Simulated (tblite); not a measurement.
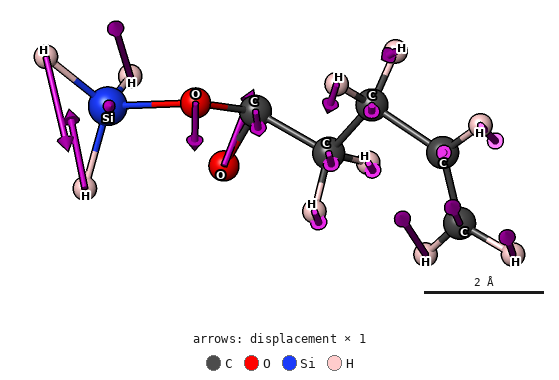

A relaxation of C₅H₁₀O₂Si (charge −1, multiplicity 2). The starting structure is drawn; purple arrows show the displacements, at their true length. The two geometries are superimposed by the best rigid fit.

Style: ball-and-stick. Shown from a free direction.

Theory: GFN2-xTB geometry optimisation, gas phase in tblite. 

**What did the optimiser do to the structure, and how much energy did it gain?**

Over 197 geometry steps the energy falls by 47.7 kcal/mol. An H atom moves most after the best rigid fit: 2.65 Å. Largest moves by element: H 2.65 Å, O 1.52 Å, C 1.22 Å, Si 0.25 Å. Among the contacts that change: O–Si 2.407 → 3.013 Å, C–O 1.420 → 1.255 Å, O–Si 1.740 → 1.604 Å, C–C 1.499 → 1.593 Å. Bond angles that change, for instance: C–C–O 103.4° → 126.7°, C–O–Si 105.6° → 127.7°, O–C–O 103.7° → 120.1°. Among other motions, groups turn about C–C by about 100°, O–Si by about 35°. Cost: 1.4 s on 1 thread of Arm Neoverse V2, on a shared host.
